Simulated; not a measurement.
# Single-point calculation, with input and output: Zn2H3NO6

The run: single-point calculation of Zn2H3NO6 (P-62m, 12 atoms in the cell). Method and program: DFT with PBE, PAW plane waves, no spin polarisation.

The structure is a generated one, with these elements put on the sites of a known structure type; it need not be a known phase. Figures and captions count atoms from 1; the log counts them from 0 in places.

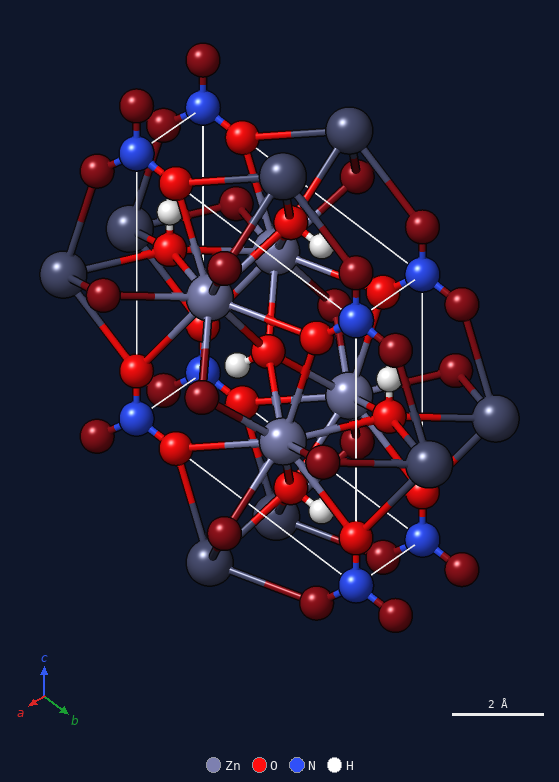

Fig. 1: The structure as given in the input (ball-and-stick view of the reduced cell, seen slightly off an axis; neighbours outside the cell are drawn fainter).

## Summary

```tsv
quantity	value
outcome	converged
space group (tolerance 0.01 Å)	P-62m (189)
electrons treated	68
free energy	−10463.4919 eV
Fermi energy	4.812 eV
pressure	24.43 GPa
largest force (length of the vector)	16.164 eV/Å
hardware	1 thread of Arm Neoverse V1, 24 GiB of memory available, shared host
wall time	3.2 min
peak memory	0.5 GiB
```

Warnings of the run: the structure was made exactly symmetric.

## Input
```yaml
crystal:
  lattice:
    - [3.105, 5.378018, 0.0]
    - [-3.105, 5.378018, 0.0]
    - [0.0, 0.0, 3.419101]
  atoms:
    - { symbol: Zn, position: [0.3333, 0.3334, 0.0] }
    - { symbol: Zn, position: [0.6667, 0.6666, 0.0] }
    - { symbol: O, position: [0.1796, 0.0, 0.0] }
    - { symbol: O, position: [0.0, 0.8204, 0.0] }
    - { symbol: O, position: [0.8204, 0.1796, 0.0] }
    - { symbol: "N", position: [0.0, 0.0, 0.0] }
    - { symbol: O, position: [0.4486, 0.5514, 0.5] }
    - { symbol: O, position: [0.5514, 0.0, 0.5] }
    - { symbol: O, position: [0.0, 0.4486, 0.5] }
    - { symbol: H, position: [0.308161, 0.691839, 0.5] }
    - { symbol: H, position: [0.691839, 0.0, 0.5] }
    - { symbol: H, position: [0.0, 0.308161, 0.5] }
  symmetry: { tolerance: 0.0003 }
kpoints:
  mp_grid: { grid: [6, 6, 8], shift: [0, 0, 0] }
  band_path:
    path:
      - [0.0, 0.0, 0.0]
      - [0.50000001, 1.0e-08, 0.0]
      - [0.66666668, 0.33333334, 0.0]
      - [0.0, 0.0, 0.0]
      - [0.0, 0.0, 0.5]
      - [0.50000001, 1.0e-08, 0.5]
      - [0.66666668, 0.33333334, 0.5]
      - [0.0, 0.0, 0.5]
      - [0.50000001, 1.0e-08, 0.5]
      - [0.50000001, 1.0e-08, 0.0]
      - [0.66666668, 0.33333334, 0.5]
    npoints: 7
magnetization:
  spin_polarized: false
scf:
  occupations: { method: fermi_dirac }
  lower_state_search: "off"
  max_iter: 200
hamiltonian:
  pseudopotentials: { kind: paw }
  xc: pbe
basis:
  ecutwfc: 420
  fft_grid_basis: typed
output:
  forces: true
  stress: true
  eigenvalues: true
  bader: true
  populations: true
  elf: true
  write_potential: true
  volumetric_format: npy
  dos:
    e_range: [-12, 8]
    de: 0.05
    projected: { site_lists: { H: [H], "N": ["N"], O: [O], Zn: [Zn] } }
  write_density: true
checkpoint:
  read: saved_state
```

Launch command:
```bash
dft run input.yaml --threads 1 --pin off --max-ram 2560MiB --backend cpu --events-out ev --progress --plain --runs-dir out
```

## The program's output
```
Warning: the atoms were moved onto the symmetric positions of the space group found under crystal.symmetry.tolerance 3.0e-4 (fractional; no operation is sought that the atoms, as they stand in a round, miss by more than twice it, and no atom is moved by as much as it), and the run uses the moved positions. Before a round's move an operation carried an atom to 6.21e-4 Å from where it should land, the largest such distance. Atom 0 (counting from 0) moved farthest, by 3.59e-4 Å; the longest move in fractions of the cell, of whichever atom, is 0.24 of the tolerance, in 1 round. To run the atoms as typed, lower crystal.symmetry.tolerance until the operations that they miss are no longer found, or set crystal.symmetry.detect: false (a key that needs symmetry detection or time reversal refuses this as the deck is read). The positions used, in the order of the run's atom list: position: [0.3333333333333333, 0.3333333333333333, 0.0]; position: [0.6666666666666666, 0.6666666666666666, 0.0]; position: [0.1796, 0.0, 0.0]; position: [0.0, 0.8204, 0.0]; position: [0.8204, 0.1796, 0.0]; position: [0.0, 0.0, 0.0]; position: [0.4486, 0.5514, 0.5]; position: [0.5514, 0.0, 0.5]; position: [0.0, 0.4486, 0.5]; position: [0.308161, 0.691839, 0.5]; position: [0.691839, 0.0, 0.5]; position: [0.0, 0.308161, 0.5]; The lattice was moved too: crystal.lattice keeps the space group found at crystal.symmetry.tolerance 3.0e-4 only nearly: the operation that it misses by the most changes a squared length by the fraction 7.81e-8. The run uses the lattice that is a stretch of the typed one, with no rotation, onto the one that keeps every operation to a double's rounding (on a very oblique basis the stretch itself rounds by more); the deck's lattice vector that moved farthest moved by 1.40e-7 Å. To run the lattice as typed, set crystal.symmetry.tolerance under 7.80e-8, the least fraction by which an operation that the lattice misses changes a squared length (the same key also sets how far an atom may lie from its image, so lowering it can lose operations that the atoms keep only within it), or set crystal.symmetry.detect: false, as for the atoms. crystal.lattice made exact, in Å and degrees: [[3.105000070003327, 5.378017878750684, 0.0], [-3.105000070003327, 5.378017878750684, 0.0], [0.0, 0.0, 3.419101]]. Pasted over the deck's crystal.lattice, beside positions in fractional coordinates, it runs the same cell (given as lengths and angles, that cell in the form's own orientation, a rigid turn of the misfit's size from the one run here, for which a checkpoint.post_process_only pass over this run's state can be refused: where this run relaxes nothing, give such a pass this deck's own crystal.lattice, as typed; behind a relaxation, as crystal.lattice, the state's own cell, identity.cell in its checkpoint.json), and a matrix so pasted ends this notice, except on a very skew basis of the lattice, where the rounding of the pasted numbers themselves can read as a misfit: the cell is then moved again, and that move is told again. The lattice as run is in this notice's lattice.as_run_ang field (Run.prep()["deck_notices"] in Python, the deck_notice line of an events file, deck_notices of dft run --dry-run=json, or deck_notices in record.json in the deck's checkpoint.write directory).
Warning: checkpoint.read: basis.xc_grid differs: saved 1, current 2 (points along each axis for each point of the dense box; where the key is left out runs that use forces, runs that use the stress, dielectric runs by a finite field, finite-displacement phonons, runs of phonons.displacement_patterns under a GGA or a meta-GGA, phonons by method: dfpt, dielectric runs by the response, runs on support functions, runs on PAW files under a meta-GGA or a hybrid on one, runs at kind: all_electron or under a hybrid on a GGA, runs under a text's formulas of a gradient, and runs on PAW files that evaluate rPW86 or Becke's exchange or LYP's correlation can take a finer level, which can go by the root key accuracy; a number is taken as typed: the saved number, typed, holds this deck to the state's level, where the deck is accepted there); the SCF iterates at this deck's level from the saved density; a trajectory continued from that state goes on on another energy surface; basis.xc_grid: 1, typed and accepted, keeps it on the saved one
Engine: dft, aarch64-unknown-linux-gnu
Pseudopotentials: kind: paw
Pseudopotential: Zn, paw, valence charge 12, recommended cutoff 420 eV (normal), Zn.paw
Pseudopotential: O, paw, valence charge 6, recommended cutoff 420 eV (normal), O.paw
Pseudopotential: N, paw, valence charge 5, recommended cutoff 420 eV (normal), N.paw
Pseudopotential: H, paw, valence charge 1, recommended cutoff 420 eV (normal), H.paw
Functional definition: PBE
  parameter kappa = 0.804
  parameter beta = 0.06672455060314922
  exchange = pbe_x(kappa = kappa, mu = beta*pi^2/3)
  correlation = pbe_c(beta = beta)
Crystal: 12 atoms, lattice volume = 114.189 Å³
Basis set: ecut = 420 eV, 2213 PW (Γ), exchange–correlation on 90×90×48 points (8 copies of the dense FFT grid, shifted against one another)
Bands: 46, of which v1, the nominal top of the filled ones, is band 34 counted from 1 (33 counted from 0)
Symmetry: 12 space group operations
Space group: P-62m (ITA 189), of the structure as read, at distance tolerance 1.5e-3 Å
k-points: 35 of 288 (time reversal used)
Non-local potential: Zn, projectors of the file, l = 0: 2, l = 1: 2, l = 2: 3, l = 3: 1
Non-local potential: O, projectors of the file, l = 0: 2, l = 1: 2, l = 2: 1
Non-local potential: N, projectors of the file, l = 0: 2, l = 1: 2, l = 2: 1
Non-local potential: H, projectors of the file, l = 0: 2, l = 1: 1
PAW form: soft (Blöchl's): semilocal exchange-correlation on the pseudo side does not see the compensation charge
PAW one-centre angular grid: Zn, 590 points (default); XC on 64 Gauss nodes
PAW one-centre angular grid: O, 110 points (default); XC on 64 Gauss nodes
PAW one-centre angular grid: N, 110 points (default); XC on 64 Gauss nodes
PAW one-centre angular grid: H, 110 points (default); XC on 64 Gauss nodes
Initial density: read from a saved state, or passed on in memory by an earlier SCF of this step, an earlier step, the calling program or the single point that the run made first
Initial wavefunctions: pseudopotential atomic-orbital guess
Functional: x = pbe(κ = 0.804, μ = 0.2195149727645171), c = pbe(β = 0.06672455060314922)
iter 1 solved again at ethr=4.98e-7 eV; its pass at ethr=3.10e-3 eV (dr2=3.39e-4 eV) is discarded
SCF iter   1: F=—  HF=-10463.489030 eV  |F-HF|=—  |Δ(HF+E_count)|=         —  Δρ=1.13e-3  dr2=3.33e-4  ethr=4.98e-7  ⟨swp⟩=3.1  Hψ=11508  notcnv=0
preconditioner: auto → Resta (q_TF=auto, 2.502 Å⁻¹)  ε∞=4.5  [insulator: Δε(μ)=0.991 eV  Ē_g=15.029 eV  σ=0.100 eV  W_gap=0.94  n_scr=32 (ndim 8)  ℏωp=28.2 eV  f_vac=0.033  D(μ)=0.01/eV (n_scr^D=0)  ε∞_Penn≈4.5]
SCF iter   2: F=—  HF=-10463.491236 eV  |F-HF|=—  |Δ(HF+E_count)|=   2.21e-3  Δρ=5.86e-4  dr2=8.61e-5  ethr=4.89e-7  ⟨swp⟩=2.3  Hψ=2569  notcnv=0
SCF iter   3: F=—  HF=-10463.491910 eV  |F-HF|=—  |Δ(HF+E_count)|=   6.74e-4  Δρ=1.69e-4  dr2=2.36e-5  ethr=1.27e-7  ⟨swp⟩=2.0  Hψ=2662  notcnv=0
SCF iter   4: F=—  HF=-10463.491945 eV  |F-HF|=—  |Δ(HF+E_count)|=   3.48e-5  Δρ=5.47e-5  dr2=1.62e-6  ethr=3.47e-8  ⟨swp⟩=2.0  Hψ=2656  notcnv=0
SCF iter   5: F=—  HF=-10463.491949 eV  |F-HF|=—  |Δ(HF+E_count)|=   4.47e-6  Δρ=1.59e-5  dr2=2.00e-7  ethr=2.38e-9  ⟨swp⟩=2.0  Hψ=2459  notcnv=0
SCF iter   6: F=-10463.491949 eV  HF=-10463.491949 eV  |F-HF|=5.95e-8  |Δ(HF+E_count)|=   3.51e-7  Δρ=7.56e-6  dr2=5.40e-8  ethr=1.47e-10  ⟨swp⟩=11.2  Hψ=12297  notcnv=0
SCF 1 converged in 6 iterations: F = -10463.491949 eV  dr2 = 5.40e-8
  greatest PAW one-centre occupation: 0.990 electrons in one spin orbital (limit 2), on the Zn atom at site 0 (counted from 0), in its partial waves of l = 2
NSCF: frozen V_eff on 71 k-points
SCF converged after 6 iterations
Free energy (F): -10463.491949 eV
Harris-Foulkes:  -10463.491949 eV  (|F-HF|=5.95e-8)
Internal energy: -10463.491256 eV  (E = F + TS)
E sigma→0 (E₀):  -10463.491602 eV
Entropy (-TS):   -0.000694 eV (-0.058 meV/atom)
Fermi energy:    4.812206 eV
--- Per-component energies (eV) ---
  E_band       = -241.368896
  E_kinetic    = 1508.112797
  E_local      = -6336.601399  (includes V_loc(G=0)·N_el)
  E_nonlocal   = 1595.314227
  E_hartree    = 2414.510814
  E_xc         = -794.646253
  E_vxc        = -767.465885  (∫ρ·V_xc dr)
  E_paw        = -4759.050880  (= ΣΔE_a)
  E_vpaw       = -1069.750074  (= ΣTr[D̂ρ^β])
  E_aug_tail   = 0.009969  (compensation charges beyond the density's cutoff)
  E_ewald      = -4091.140530
  E_smearing   = -0.000694  (= −TS)
  E_closure    = -0.000000  (closes the sum)
  Σ components = -10463.491949   (vs F -10463.491949, Δ=0.00e0)
--- Forces (eV/Å), atoms counted from 1 ---
  atom   1  Zn    -0.00000000    -0.00000000     0.00000000
  atom   2  Zn     0.00000000    -0.00000000     0.00000000
  atom   3  O      8.08178594    13.99806387     0.00000000
  atom   4  O      8.08178594   -13.99806387     0.00000000
  atom   5  O    -16.16357189    -0.00000000     0.00000000
  atom   6  N     -0.00000000     0.00000000     0.00000000
  atom   7  O      7.29635524     0.00000000     0.00000000
  atom   8  O     -3.64817762    -6.31882900     0.00000000
  atom   9  O     -3.64817762     6.31882900     0.00000000
  atom  10  H     -6.66673617     0.00000000     0.00000000
  atom  11  H      3.33336809     5.77356289     0.00000000
  atom  12  H      3.33336809    -5.77356289     0.00000000
  max |Σ_I F_I| component: 2.66e-15 eV/Å
--- Stress (GPa, compression-positive) ---
       43.722288       0.000000       0.000000
       -0.000000      43.722288       0.000000
        0.000000       0.000000     -14.169332
  P = ⅓ Tr σ = 24.4251 GPa (244.251 kbar)
--- Band table (eV; the first three rows and the last of 35) ---
  k-point 0: bands = ["-25.8752", "-19.0245", "-19.0245", "-14.6767", "-14.4015", "-14.4015", "-6.4356", "-5.1696", "-4.2072", "-4.2072", "-1.7117", "-1.7117", "-1.5672", "-1.4513", "-1.3322", "-1.3322", "-1.1978", "-1.1978", "-1.1782", "-1.1782", "-0.8698", "-0.8311", "-0.8311", "0.0285", "1.3535", "1.3535", "1.8869", "1.8869", "2.4918", "2.8698", "2.8698", "3.2362", "3.2362", "4.1018", "5.0846", "9.0779", "9.6025", "10.0840", "10.6538", "10.6538", "14.1840", "14.1840", "14.8285", "15.9818", "15.9818", "16.6077"]
  k-point 1: bands = ["-25.8696", "-19.0199", "-19.0199", "-14.6585", "-14.3900", "-14.3900", "-6.5169", "-5.1804", "-4.1851", "-4.1851", "-1.7175", "-1.7175", "-1.4920", "-1.4015", "-1.3539", "-1.3539", "-1.2414", "-1.2414", "-1.1824", "-1.1824", "-0.8564", "-0.7773", "-0.7773", "0.1006", "1.2594", "1.2594", "1.8591", "1.8591", "2.0819", "2.9410", "2.9410", "3.0732", "3.0732", "4.0533", "5.5979", "8.7160", "9.3469", "10.6001", "10.9954", "10.9954", "14.0975", "14.0975", "14.6473", "15.1083", "15.9681", "15.9681"]
  k-point 2: bands = ["-25.8558", "-19.0088", "-19.0088", "-14.6143", "-14.3617", "-14.3617", "-6.7041", "-5.2104", "-4.1295", "-4.1295", "-1.7591", "-1.7591", "-1.3801", "-1.3801", "-1.3180", "-1.3116", "-1.3116", "-1.2794", "-1.1835", "-1.1835", "-0.8182", "-0.6953", "-0.6953", "0.3298", "1.0474", "1.0474", "1.3795", "1.7823", "1.7823", "2.7267", "2.7267", "3.1166", "3.1166", "3.8844", "6.6167", "7.8990", "9.0399", "11.5835", "11.8223", "11.8223", "13.4701", "13.8547", "13.8547", "14.3579", "15.7924", "15.7924"]
  k-point 34: bands = ["-25.8359", "-18.9939", "-18.9939", "-14.4301", "-14.4301", "-14.3358", "-6.9981", "-5.0825", "-4.0970", "-4.0970", "-1.5809", "-1.5246", "-1.5246", "-1.3996", "-1.3868", "-1.3442", "-1.3442", "-1.2129", "-1.1118", "-1.1118", "-0.7923", "-0.7923", "-0.4531", "0.0123", "0.0123", "1.3148", "1.3148", "1.9485", "2.2189", "2.2189", "2.2870", "2.2870", "3.3093", "3.8645", "7.6298", "7.6298", "8.9452", "12.0513", "12.0513", "12.8508", "13.5176", "13.5176", "13.6827", "14.2841", "15.2173", "15.2173"]
--- Löwdin populations: 12 sites ---
  site symbol       q [e]
     0     Zn     10.6102
     1     Zn     10.6102
     2      O      6.4544
     3      O      6.4544
     4      O      6.4544
     5      N      4.0645
     6      O      6.9227
     7      O      6.9227
     8      O      6.9227
     9      H      0.6103
    10      H      0.6103
    11      H      0.6103
  spilling = 0.011077 (of n_electrons = 68.000000)
--- Bader charges: 12 sites ---
  site symbol  charge [e]  shift [e]
     0     Zn      1.3154     0.0016
     1     Zn      1.3154     0.0016
     2      O     -0.6992     0.0176
     3      O     -0.6992     0.0176
     4      O     -0.6994     0.0176
     5      N      1.2740     0.0525
     6      O     -1.1740     0.0080
     7      O     -1.1741     0.0080
     8      O     -1.1741     0.0080
     9      H      0.5716     0.0069
    10      H      0.5718     0.0070
    11      H      0.5718     0.0070
  estimated error of the sums over rays = 5.8e-4 e
```

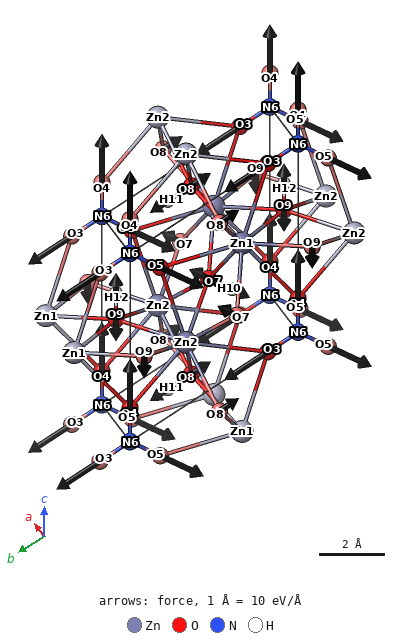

Fig. 2: Forces on the atoms as black arrows (ball-and-stick view of the reduced cell, seen at an oblique angle; neighbours outside the cell are drawn fainter; atoms are numbered from 1 in the order of the input). The largest act on O3, O4, O5 (16.16 eV/Å); O7, O8, O9 (7.30 eV/Å); all 3 H atoms (6.67 eV/Å). The geometry is not a stationary point of this energy.

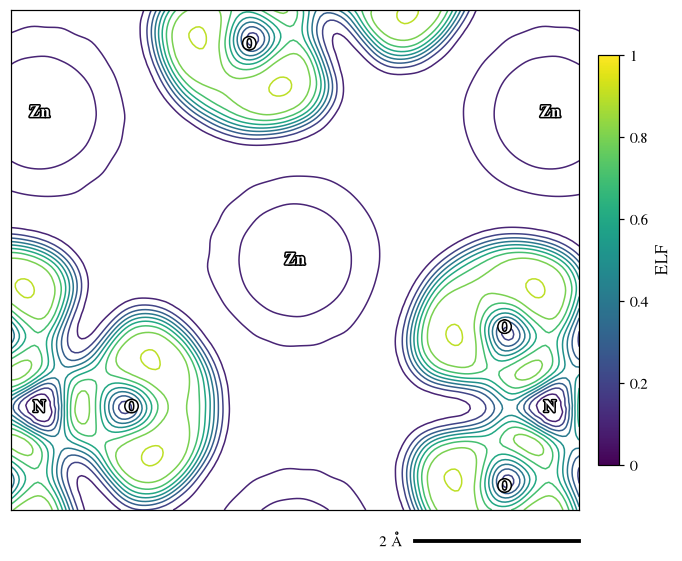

Fig. 3: ELF on the (001) plane of the conventional cell. The plane passes through Zn, O and N nuclei. N–O (1.12 Å): the ELF peaks at about 0.85 between the atoms (inside overlapping PAW spheres, so only a guide); a multiple bond by its length, whose ELF region spreads away from the axis. Core electrons are frozen (PAW), so the fields are smoothed inside the atomic spheres.
